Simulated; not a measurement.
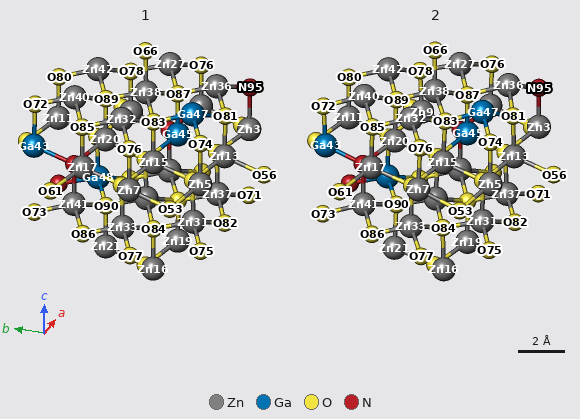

Two geometries of a crystal of Zn42Ga6O42N6 (a generated structure), drawn at one scale. One is the start of a relaxation, the other its converged end. A ball-and-stick model of the atoms within 5.8 Å of the atom that moves most (axes of the cell of the calculation (origin shifted)), seen from a free direction.

All numbers below come from an electronic-structure code, DFT, PBEsol, PAW, plane waves. (plane-wave cutoff 420 eV; k-point mesh 1 × 1 × 1; mesh shifted by (0.25, 0.25, 0.25); no spin polarisation; cell relaxed at fixed alpha, beta, gamma; force threshold 0.03 eV/Å; at most 80 steps)

Q: Which of the two is the end point?

A: Structure 2 is the relaxed one. The atom that moves furthest relative to the cell is an O atom (0.16 Å along [2 −1 2]). By element the largest moves are O 0.16 Å, Zn 0.12 Å, Ga 0.11 Å, N 0.09 Å. Cell: a 9.673 → 9.680 Å (+0.1 %), b 11.169 → 11.185 Å (+0.1 %), c 10.422 → 10.435 Å (+0.1 %). Volume +0.3 %. Near-neighbour distances that change, for instance: O–Zn 1.861 → 2.022 Å, Ga–N 1.993 → 1.855 Å, N–Zn 2.026 → 1.902 Å, O–Zn 1.950 → 2.074 Å. Among the angles between lasting bonds that change: O–Zn–N 107.6° → 116.0°, Zn–O–Zn 111.7° → 103.8°, Zn–O–Ga 107.5° → 115.2°. The space group stays P1 (No. 1). The energy falls by 36.5 meV per atom in 4 accepted moves (5 points after the start). Largest force component: 2.1 eV/Å at the start, 0.0053 eV/Å at the end. The pressure goes from 0.42 to 0.02 GPa. At 1 point the geometry stayed and the basis and grid were re-selected for the new cell (energy shift of 0.2 meV per atom at most each time).

The run behind this (96 atoms in its input) took 27 s (wall time) on one NVIDIA H100 GPU, with 4 threads of AMD EPYC 7R13. The command was `dft run in.yaml --threads 4 --pin off --max-ram 42750MiB --runs-dir r --events-out ev --progress --plain --backend cuda --devices 0, --max-vram 37GiB`. The host was shared with other jobs. The program was a development build.
